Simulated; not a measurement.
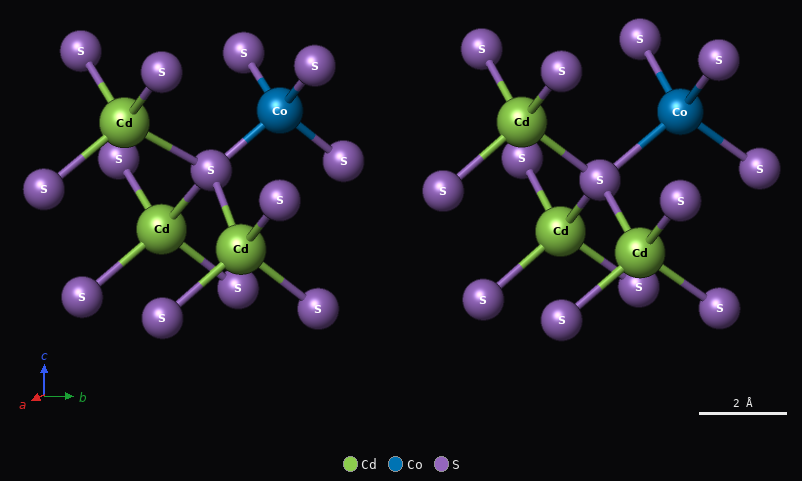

Two geometries of a defect cell of composition Cd$_{31}$CoS$_{32}$ (cell charge +1), drawn at one scale. One is the start of a relaxation, the other its converged end. Style: ball-and-stick. Shown: the atoms within 4.2 Å of the atom that moves most (axes of the cell of the calculation (origin shifted)), slightly off an axis.

Level of theory: DFT, PBEsol, PAW, plane waves. (plane-wave cutoff 420 eV; k-point mesh 1 × 1 × 1; mesh shifted by (0.25, 0.25, 0.25); no spin polarisation; atoms relaxed in a fixed cell; force threshold 0.03 eV/Å; at most 80 steps)

Question: Which one is relaxed?

Answer: The left one is the relaxed one. The atoms of the start lie slightly off their symmetric places, so part of the fall in energy undoes that. After 5 geometry steps the energy has fallen by 1.754 eV per cell of the calculation. The largest force component goes from 1.3 to 0.007 eV/Å. An S atom moves most: 0.42 Å along [−3 2 2]. By element the largest moves are S 0.42 Å, Cd 0.14 Å, Co 0.09 Å. The cell doesn't change. Near-neighbour distances that change, for instance: Co–S 2.572 → 2.171 Å, Co–S 2.527 → 2.171 Å, Co–S 2.497 → 2.171 Å, Co–S 2.521 → 2.196 Å. Among the angles between lasting bonds that change: Cd–S–Co 108.1° → 120.8°, Cd–S–Cd 110.2° → 100.5°, S–Cd–S 108.4° → 116.8°. Cost: 9.3 s on 1 × NVIDIA GB200 with 8 threads of Arm Neoverse-V2, peak memory 2 GiB.

Limits of the set-up: an element that often carries a moment was run without spin polarisation; the cell is charged, on a uniform background, and energies carry no finite-size correction.
